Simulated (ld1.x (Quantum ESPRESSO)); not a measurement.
## Pseudopotential generation, with input and output: Pt

System: platinum (Pt, Z = 78), core [Xe] 4f14, reference valence 5d9 6s0 6p0 (an ion of charge +1), valence charge 10.
Method: PAW potential, Wu–Cohen, fully relativistic, made with ld1.x (Quantum ESPRESSO) 7.5.

Outcome:

```tsv
quantity	value
outcome	ended with an error
hardware	1 CPU thread, shared host
```

What went wrong:

The generator stopped with the message “new_paw_hamiltonian: negative rho”. In words: the spherical valence density built from the smooth waves and the augmentation charge turned negative at some radius.

The input:
```
 &input
   title='Pt', zed=78., rel=2, dft='WC', iswitch=3,
   config='[Xe] 4f14 5d9 6s0 6p0', rel_dist='average',
   nld=5, rlderiv=2.90, eminld=-3.0, emaxld=5.0, deld=0.02
 /
 &inputp
   pseudotype=3, lpaw=.true., tm=.true., lloc=-1, rcloc=2.40,
   nlcc=.true., new_core_ps=.true., rcore=0.95,
   which_augfun='BESSEL', rmatch_augfun=1.00,
   file_pseudopw='Pt.UPF', file_wfcaegen='ae.wfc', file_wfcncgen='nc.wfc', file_beta='beta', file_chi='chi', file_wfcusgen='us.wfc'
 /
6
6S  1  0   0.00   0.00  1.75  2.15  0.0
6S  1  0   0.00   3.10  1.75  2.15  0.0
6P  2  1   0.00   0.00  1.95  2.65  0.0
6P  2  1   0.00   0.45  1.95  2.65  0.0
5D  3  2   9.00   0.00  1.15  1.55  0.0
5D  3  2   0.00   0.30  1.15  1.55  0.0
 &test
   configts(1)='5d9 6s0 6p0'
 /
```

Run as:
```bash
ld1.x < Pt.in > Pt.out
```

Output:
```
     Program LD1 v.7.5
     --------------------------- All-electron run ----------------------------

     Pt
     dirac relativistic calculation

     atomic number is 78.00
     dft =WC   lsd =0 sic =0 latt =0  beta=0.20 tr2=1.0E-14
     Exchange-correlation= WC
                           (   1   4  11   4   0   0   0)
     mesh =1277 r(mesh) =  98.81913 a.u. xmin = -7.00 dx = 0.01250
     1 Ry =  13.60569312 eV, c = 137.03599908

     n l j   nl                  e(Ry)          e(Ha)          e(eV)
     Spin orbit split results
     1 0 0.5 1S 1( 2.00)     -5756.1402     -2878.0701    -78316.2768
     2 0 0.5 2S 1( 2.00)     -1010.8810      -505.4405    -13753.7367
     2 1 0.5 2P 1( 2.00)      -968.8772      -484.4386    -13182.2460
     2 1 1.5 2P 1( 4.00)      -841.7697      -420.8849    -11452.8604
     3 0 0.5 3S 1( 2.00)      -237.8740      -118.9370     -3236.4408
     3 1 0.5 3P 1( 2.00)      -219.0289      -109.5145     -2980.0406
     3 1 1.5 3P 1( 4.00)      -191.0897       -95.5449     -2599.9078
     4 0 0.5 4S 1( 2.00)       -51.5731       -25.7865      -701.6873
     4 1 0.5 4P 1( 2.00)       -43.5806       -21.7903      -592.9446
     4 1 1.5 4P 1( 4.00)       -36.9230       -18.4615      -502.3630
     3 2 1.5 3D 1( 4.00)      -159.7168       -79.8584     -2173.0583
     3 2 2.5 3D 1( 6.00)      -153.6960       -76.8480     -2091.1406
     5 0 0.5 5S 1( 2.00)        -8.0756        -4.0378      -109.8746
     5 1 0.5 5P 1( 2.00)        -5.5284        -2.7642       -75.2180
     5 1 1.5 5P 1( 4.00)        -4.4299        -2.2150       -60.2721
     4 2 1.5 4D 1( 4.00)       -23.8367       -11.9184      -324.3154
     4 2 2.5 4D 1( 6.00)       -22.5991       -11.2996      -307.4769
     4 3 2.5 4F 1( 6.00)        -5.8839        -2.9419       -80.0542
     4 3 3.5 4F 1( 8.00)        -5.6300        -2.8150       -76.6002
     5 2 1.5 5D 1( 3.60)        -1.1161        -0.5580       -15.1851
     5 2 2.5 5D 1( 5.40)        -1.0151        -0.5076       -13.8117
     6 0 0.5 6S 1( 0.00)        -0.9488        -0.4744       -12.9086
     6 1 0.5 6P 1( 0.00)        -0.5361        -0.2681        -7.2940
     6 1 1.5 6P 1( 0.00)        -0.4641        -0.2321        -6.3149
     Averaged results
     1 0     1S 1( 2.00)     -5756.1402     -2878.0701    -78316.2768
     2 0     2S 1( 2.00)     -1010.8810      -505.4405    -13753.7367
     2 1     2P 1( 6.00)      -884.1389      -442.0694    -12029.3223
     3 0     3S 1( 2.00)      -237.8740      -118.9370     -3236.4408
     3 1     3P 1( 6.00)      -200.4028      -100.2014     -2726.6188
     4 0     4S 1( 2.00)       -51.5731       -25.7865      -701.6873
     4 1     4P 1( 6.00)       -39.1422       -19.5711      -532.5569
     3 2     3D 1(10.00)      -156.1043       -78.0522     -2123.9077
     5 0     5S 1( 2.00)        -8.0756        -4.0378      -109.8746
     5 1     5P 1( 6.00)        -4.7961        -2.3980       -65.2541
     4 2     4D 1(10.00)       -23.0942       -11.5471      -314.2123
     4 3     4F 1(14.00)        -5.7388        -2.8694       -78.0805
     5 2     5D 1( 9.00)        -1.0555        -0.5278       -14.3611
     6 0     6S 1( 0.00)        -0.9488        -0.4744       -12.9086
     6 1     6P 1( 0.00)        -0.4881        -0.2441        -6.6413

     final scf error:  9.5E-15 reached in  32 iterations

     Etot =  -36890.386121 Ry,  -18445.193060 Ha, -501919.272749 eV

     Ekin =   42222.540041 Ry,   21111.270020 Ha,  574466.922671 eV
     Encl =  -92732.155389 Ry,  -46366.077695 Ha,-1261685.248862 eV
     Eh   =   14330.796175 Ry,    7165.398087 Ha,  194980.414958 eV
     Exc  =    -711.566947 Ry,    -355.783473 Ha,   -9681.361516 eV

     normalization and overlap integrals

     s(1S/1S) =  1.000000  <r> =   0.0171  <r2> =    0.0004  r(max) =   0.0106
     s(2S/2S) =  1.000000  <r> =   0.0717  <r2> =    0.0061  r(max) =   0.0612
     s(2P/2P) =  1.000000  <r> =   0.0591  <r2> =    0.0044  r(max) =   0.0459
     s(2P/2P) =  1.000000  <r> =   0.0675  <r2> =    0.0055  r(max) =   0.0526
     s(3S/3S) =  1.000000  <r> =   0.1866  <r2> =    0.0399  r(max) =   0.1726
     s(3P/3P) =  1.000000  <r> =   0.1768  <r2> =    0.0365  r(max) =   0.1622
     s(3P/3P) =  1.000000  <r> =   0.1923  <r2> =    0.0429  r(max) =   0.1770
     s(4S/4S) =  1.000000  <r> =   0.4149  <r2> =    0.1946  r(max) =   0.3890
     s(4P/4P) =  1.000000  <r> =   0.4179  <r2> =    0.1989  r(max) =   0.3890
     s(4P/4P) =  1.000000  <r> =   0.4518  <r2> =    0.2322  r(max) =   0.4193
     s(3D/3D) =  1.000000  <r> =   0.1676  <r2> =    0.0330  r(max) =   0.1378
     s(3D/3D) =  1.000000  <r> =   0.1723  <r2> =    0.0347  r(max) =   0.1413
     s(5S/5S) =  1.000000  <r> =   0.9534  <r2> =    1.0210  r(max) =   0.8657
     s(5P/5P) =  1.000000  <r> =   1.0353  <r2> =    1.2132  r(max) =   0.9215
     s(5P/5P) =  1.000000  <r> =   1.1362  <r2> =    1.4634  r(max) =   1.0058
     s(4D/4D) =  1.000000  <r> =   0.4618  <r2> =    0.2468  r(max) =   0.4141
     s(4D/4D) =  1.000000  <r> =   0.4730  <r2> =    0.2587  r(max) =   0.4246
     s(4F/4F) =  1.000000  <r> =   0.5127  <r2> =    0.3203  r(max) =   0.3842
     s(4F/4F) =  1.000000  <r> =   0.5200  <r2> =    0.3298  r(max) =   0.3890
     s(5D/5D) =  1.000000  <r> =   1.6044  <r2> =    3.0645  r(max) =   1.2439
     s(5D/5D) =  1.000000  <r> =   1.6752  <r2> =    3.3517  r(max) =   1.2754
     s(6S/6S) =  1.000000  <r> =   2.6879  <r2> =    8.1940  r(max) =   2.2951
     s(6P/6P) =  1.000000  <r> =   3.4443  <r2> =   13.6010  r(max) =   2.8033
     s(6P/6P) =  1.000000  <r> =   3.8216  <r2> =   16.6934  r(max) =   3.1765

     ------------------------ End of All-electron run ------------------------

     --------------------- Generating PAW atomic setup --------------------

      Generating local potential from pseudized AE potential:
      Matching radius rcloc =   2.4000

      Local pseudo, rcloc= 2.383 Estimated cut-off energy=     4.21 Ry

      Computing core charge for nlcc:

       r > 0.96 : true rho core
      Core charge pseudized with two Bessel functions
      Integrated core pseudo-charge :  21.71

     Fully relativistic calculation: |psi|^2

     Wfc 6S LC norm =  0.99993097 SC norm =  0.00006685 missing  0.00000218
     Speed at rcutus      0.746 a.u.,  v/c =  0.005445,  (v/c)^2 =  0.00002965

     Wfc 6P LC norm =  0.99995999 SC norm =  0.00003979 missing  0.00000021
     Speed at rcutus      0.563 a.u.,  v/c =  0.004107,  (v/c)^2 =  0.00001686

     Wfc 6P LC norm =  0.99996768 SC norm =  0.00002823 missing  0.00000409
     Speed at rcutus      0.524 a.u.,  v/c =  0.003827,  (v/c)^2 =  0.00001464

     Wfc 5D LC norm =  0.99979713 SC norm =  0.00020282 missing  0.00000005
     Speed at rcutus      1.399 a.u.,  v/c =  0.010208,  (v/c)^2 =  0.00010420

     Wfc 5D LC norm =  0.99981322 SC norm =  0.00018560 missing  0.00000117
     Speed at rcutus      1.420 a.u.,  v/c =  0.010361,  (v/c)^2 =  0.00010735
      Wfc-us  6S rcutus= 2.156  Estimated cut-off energy=     9.29 Ry
      Wfc-us  6S rcutus= 2.156  Estimated cut-off energy=    16.12 Ry
      Wfc-us  6P rcutus= 2.633  Estimated cut-off energy=    10.63 Ry
      Wfc-us  6P rcutus= 2.633  Estimated cut-off energy=    10.35 Ry
      Wfc-us  6P rcutus= 2.633  Estimated cut-off energy=    12.29 Ry
      Wfc-us  6P rcutus= 2.633  Estimated cut-off energy=    11.58 Ry
      Wfc-us  5D rcutus= 1.558  Estimated cut-off energy=    46.97 Ry
      Wfc-us  5D rcutus= 1.558  Estimated cut-off energy=    46.76 Ry
      Wfc-us  5D rcutus= 1.558  Estimated cut-off energy=    51.57 Ry
      Wfc-us  5D rcutus= 1.558  Estimated cut-off energy=    50.59 Ry

     Required augmentation: BESSEL   radius:    1.000000
     Suggested rho cutoff for augmentation:  98.14 Ry

 %%%%%%%%%%%%%%%%%%%%%%%%%%%%%%%%%%%%%%%%%%%%%%%%%%%%%%%%%%%%%%%%%%%%%%%%%%%%%%
     Error in routine new_paw_hamiltonian (1):
     negative rho
 %%%%%%%%%%%%%%%%%%%%%%%%%%%%%%%%%%%%%%%%%%%%%%%%%%%%%%%%%%%%%%%%%%%%%%%%%%%%%%

     stopping ...
```

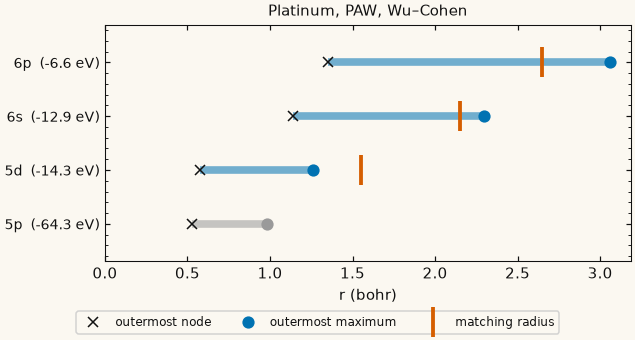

Fig. 1: Outer shells of the all-electron reference atom: each bar runs from the outermost node (or the nucleus) to the outermost maximum of u(r); the tick is the radius chosen for the pseudo-wave. Shells without a tick have no pseudo-wave of their own. Levels, nodes and maxima are from ld1.x, scalar-relativistic.

- Radii against the shells: 5d: 1.55 bohr, outside the maximum; 6s: 2.15 bohr, between node and maximum; 6p: 2.65 bohr, between node and maximum.

Time and hardware: the calculation behind this lasted 0.27 s of wall time on one thread (processor not recorded).
